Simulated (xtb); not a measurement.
# AlBH$_{2}$OF$_{2}$: geometry relaxation (part 1 of 3)

The run: geometry relaxation of AlBH$_{2}$OF$_{2}$, SMILES O[B](F)[AlH][F]. Method and program: GFN1-xTB (xtb 6.7.1).

The geometry comes from this level: PBE0-D4/def2-TZVP.

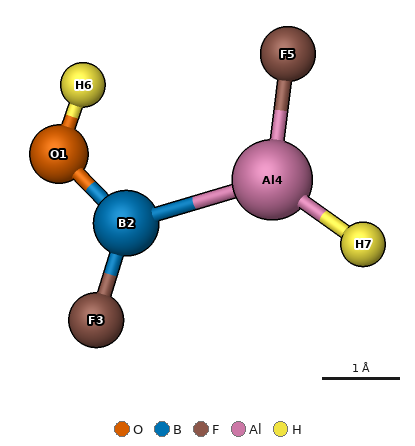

**Figure 1.** The input geometry (ball-and-stick view, seen at a tilt; atoms are numbered from 1 in the order of the input). Sticks mark near contacts. Bond lengths as drawn: Al–B 2.15 Å, Al–F 1.66 Å, Al–H 1.58 Å, B–F 1.33 Å, B–O 1.35 Å and H–O 0.96 Å.

The input (coord)
```
$coord
      0.873620387414     -0.314639399750      3.342925514463  o
      0.967161830583     -1.276698969797      0.980956831293  b
      2.212491346712     -3.448372232217      0.745496956165  f
     -0.777622300284      0.569941399187     -2.196050729428  al
     -2.178287303856      3.237289824096     -1.318650889764  f
     -0.037605549880      1.251565612340      3.448750177442  h
     -0.944107171863     -0.147776582946     -5.089599371455  h
$end
```

File .CHRG
```
0
```

File .UHF
```
0
```

Hardware: 1 thread of Intel Xeon @ 2.70GHz, 189 GiB of memory available, shared host.

Run as:
```bash
xtb coord -o vtight --gfn 1 --parallel 1 > run.log 2> xtb.err
```

Output
```
* xtb version 6.7.1
   ID    Z sym.   atoms
    1    8 o      1
    2    5 b      2
    3    9 f      3, 5
    4   13 al     4
    5    1 h      6, 7

           -------------------------------------------------
          |                Calculation Setup                |
           -------------------------------------------------

          program call               : xtb coord -o vtight --gfn 1 --parallel 1
          coordinate file            : coord
          omp threads                :                     1

           -------------------------------------------------
          |                 G F N 1 - x T B                 |
           -------------------------------------------------

      * Hamiltonian:
        H0-scaling (s, p, d)           1.850000    2.250000    2.000000
        zeta-weighting                 0.000000
      * Dispersion:
        s8                             2.400000
        a1                             0.630000
        a2                             5.000000
        s9                             0.000000
      * Repulsion:
        kExp                           1.500000
        rExp                           1.000000
      * Coulomb:
        alpha                          2.000000
        third order                    atomic
        anisotropic                    false
      * Halogen bond correction:
        rad-scale                      1.300000
        damping                        0.440000

          ...................................................
          :                      SETUP                      :
          :.................................................:
          :  # basis functions                  30          :
          :  # atomic orbitals                  29          :
          :  # shells                           15          :
          :  # electrons                        28          :
          :  # halogen bonds                     0          :
          :  max. iterations                   250          :
          :  Hamiltonian                  GFN1-xTB          :
          :  restarted?                      false          :
          :  GBSA solvation                  false          :
          :  PC potential                    false          :
          :  electronic temp.          300.0000000     K    :
          :  accuracy                    1.0000000          :
          :  -> integral cutoff          0.2500000E+02      :
          :  -> integral neglect         0.1000000E-07      :
          :  -> SCF convergence          0.1000000E-05 Eh   :
          :  -> wf. convergence          0.2000000E-04 e    :
          :  Broyden damping             0.4000000          :
          :  net charge                          0          :
          :  unpaired electrons                  0          :
          ...................................................

 iter      E             dE          RMSdq      gap      omega  full diag
   1    -18.8526630 -0.188527E+02  0.693E+00    5.35       0.0  T
   2    -18.9769104 -0.124247E+00  0.383E+00    4.65       1.0  T
   3    -18.9777382 -0.827808E-03  0.164E+00    4.72       1.0  T
   4    -18.9779232 -0.185007E-03  0.146E-01    4.65       1.0  T
   5    -18.9780039 -0.806892E-04  0.329E-02    4.69       1.1  T
   6    -18.9780123 -0.843329E-05  0.105E-02    4.68       3.6  T
   7    -18.9780130 -0.684642E-06  0.187E-03    4.68      20.2  T
   8    -18.9780130 -0.221210E-07  0.671E-05    4.68     563.0  T
   9    -18.9780130 -0.163176E-10  0.194E-05    4.68    1948.2  T

   *** convergence criteria satisfied after 9 iterations ***

         #    Occupation            Energy/Eh            Energy/eV
      -------------------------------------------------------------
         1        2.0000           -0.8593788             -23.3849
       ...           ...                  ...                  ...
         8        2.0000           -0.5537645             -15.0687
         9        2.0000           -0.5485805             -14.9276
        10        2.0000           -0.5379992             -14.6397
        11        2.0000           -0.5114123             -13.9162
        12        2.0000           -0.5106801             -13.8963
        13        2.0000           -0.4892998             -13.3145
        14        2.0000           -0.4235152             -11.5244 (HOMO)
        15                         -0.2515268              -6.8444 (LUMO)
        16                         -0.2334504              -6.3525
        17                         -0.1519208              -4.1340
        18                         -0.1118552              -3.0437
        19                         -0.0611268              -1.6633
       ...                                ...                  ...
        29                          0.9685527              26.3557
      -------------------------------------------------------------
                  HL-Gap            0.1719884 Eh            4.6800 eV
             Fermi-level           -0.3375210 Eh           -9.1844 eV

 SCC (total)                   0 d,  0 h,  0 min,  0.006 sec
 SCC setup                      ...        0 min,  0.000 sec (  1.584%)
 Dispersion                     ...        0 min,  0.000 sec (  0.606%)
 classical contributions        ...        0 min,  0.000 sec (  0.206%)
 integral evaluation            ...        0 min,  0.002 sec ( 27.634%)
 iterations                     ...        0 min,  0.002 sec ( 27.287%)
 molecular gradient             ...        0 min,  0.002 sec ( 40.640%)
 printout                       ...        0 min,  0.000 sec (  1.923%)

         :::::::::::::::::::::::::::::::::::::::::::::::::::::
         ::                     SUMMARY                     ::
         :::::::::::::::::::::::::::::::::::::::::::::::::::::
         :: total energy             -18.906902589372 Eh    ::
         :: gradient norm              0.041437931993 Eh/a0 ::
         :: HOMO-LUMO gap              4.680043038511 eV    ::
         ::.................................................::
         :: SCC energy               -18.978013026741 Eh    ::
         :: -> electrostatic           0.084024544590 Eh    ::
         :: repulsion energy           0.072585119056 Eh    ::
         :: dispersion energy         -0.001474681687 Eh    ::
         :: halogen bond corr.         0.000000000000 Eh    ::
         :: add. restraining           0.000000000000 Eh    ::
         :: total charge              -0.000000000000 e     ::
         :::::::::::::::::::::::::::::::::::::::::::::::::::::

      -----------------------------------------------------------
     |                   =====================                   |
     |                        A N C O P T                        |
     |                   =====================                   |
     |               Approximate Normal Coordinate               |
     |                Rational Function Optimizer                |
      -----------------------------------------------------------
      -----------------------------------------------------------
     |                   =====================                   |
     |                        A N C O P T                        |
     |                   =====================                   |
     |               Approximate Normal Coordinate               |
     |                Rational Function Optimizer                |
      -----------------------------------------------------------

          ...................................................
          :                      SETUP                      :
          :.................................................:
          :   optimization level         verytight          :
          :   max. optcycles                   200          :
          :   ANC micro-cycles                  20          :
          :   degrees of freedom                15          :
          :.................................................:
          :   RF solver                   davidson          :
          :   write xtbopt.log                true          :
          :   linear?                        false          :
          :   energy convergence         0.1000000E-06 Eh   :
          :   grad. convergence          0.2000000E-03 Eh/α :
          :   maxmium RF displ.          1.0000000          :
          :   Hlow (freq-cutoff)         0.1000000E-01      :
          :   Hmax (freq-cutoff)         5.0000000          :
          :   S6 in model hess.         20.0000000          :
          ...................................................

generating ANC from exact Hessian ...
Using Lindh-Hessian (1995)
 Shifting diagonal of input Hessian by    9.4977150909733594E-003
 Lowest  eigenvalues of input Hessian
    0.000000    0.000000    0.000000    0.000000    0.000000    0.000000
    0.010000    0.012377    0.014476    0.023905    0.024206    0.033195
    0.050027    0.089067    0.216645    0.254133    0.359316    1.244213
 Highest eigenvalues
    0.254133    0.359316    1.244213    1.331866    1.367864    1.728112

........................................................................
.............................. CYCLE    1 ..............................
........................................................................

 iter      E             dE          RMSdq      gap      omega  full diag
   1    -18.9780130 -0.189780E+02  0.261E-06    4.68       0.0  T
   2    -18.9780130 -0.142109E-13  0.101E-06    4.68   37488.4  T
   3    -18.9780130  0.710543E-14  0.572E-07    4.68   66036.5  T
     SCC iter.                  ...        0 min,  0.001 sec
     gradient                   ...        0 min,  0.002 sec
 * total energy  :   -18.9069026 Eh     change       -0.1449507E-11 Eh
   gradient norm :     0.0414379 Eh/α   predicted     0.0000000E+00 (-100.00%)
   displ. norm   :     0.2292721 α      lambda       -0.4535841E-02
   maximum displ.:     0.1602374 α      in ANC's #5, #8, #9, ...

........................................................................
.............................. CYCLE    2 ..............................
........................................................................

 iter      E             dE          RMSdq      gap      omega  full diag
   1    -18.9808241 -0.189808E+02  0.956E-02    4.64       0.0  T
   2    -18.9808718 -0.476562E-04  0.389E-02    4.63       1.0  T
   3    -18.9808728 -0.101868E-05  0.205E-02    4.63       1.8  T
   4    -18.9808728 -0.640237E-07  0.560E-03    4.63       6.7  T
   5    -18.9808729 -0.486308E-07  0.539E-04    4.63      70.1  T
   6    -18.9808729 -0.912944E-09  0.139E-04    4.63     272.3  T
   7    -18.9808729 -0.400284E-10  0.218E-05    4.63    1730.1  T
     SCC iter.                  ...        0 min,  0.001 sec
     gradient                   ...        0 min,  0.002 sec
 * total energy  :   -18.9099232 Eh     change       -0.3020597E-02 Eh
   gradient norm :     0.0179649 Eh/α   predicted    -0.2387132E-02 ( -20.97%)
   displ. norm   :     0.1043950 α      lambda       -0.9060838E-03
   maximum displ.:     0.0654179 α      in ANC's #8, #5, #9, ...

........................................................................
.............................. CYCLE    3 ..............................
........................................................................

 iter      E             dE          RMSdq      gap      omega  full diag
   1    -18.9814729 -0.189815E+02  0.635E-02    4.59       0.0  T
   2    -18.9814939 -0.210303E-04  0.254E-02    4.60       1.5  T
   3    -18.9814943 -0.321556E-06  0.124E-02    4.59       3.1  T
   4    -18.9814943 -0.133601E-07  0.256E-03    4.60      14.8  T
   5    -18.9814943 -0.169282E-07  0.216E-04    4.59     175.3  T
   6    -18.9814943 -0.229306E-09  0.287E-05    4.59    1318.4  T
   7    -18.9814943 -0.245137E-11  0.741E-06    4.59    5099.8  T
     SCC iter.                  ...        0 min,  0.001 sec
     gradient                   ...        0 min,  0.002 sec
 * total energy  :   -18.9103988 Eh     change       -0.4755957E-03 Eh
   gradient norm :     0.0077584 Eh/α   predicted    -0.4579783E-03 (  -3.70%)
   displ. norm   :     0.0500283 α      lambda       -0.1393661E-03
   maximum displ.:     0.0340785 α      in ANC's #3, #5, #9, ...

........................................................................
.............................. CYCLE    4 ..............................
........................................................................
```

Time and hardware: the xtb run behind this (7 atoms in its input) took 0.1 s of wall time on one thread of Intel Xeon at 2.7 GHz. The machine was shared, so the time is rough.
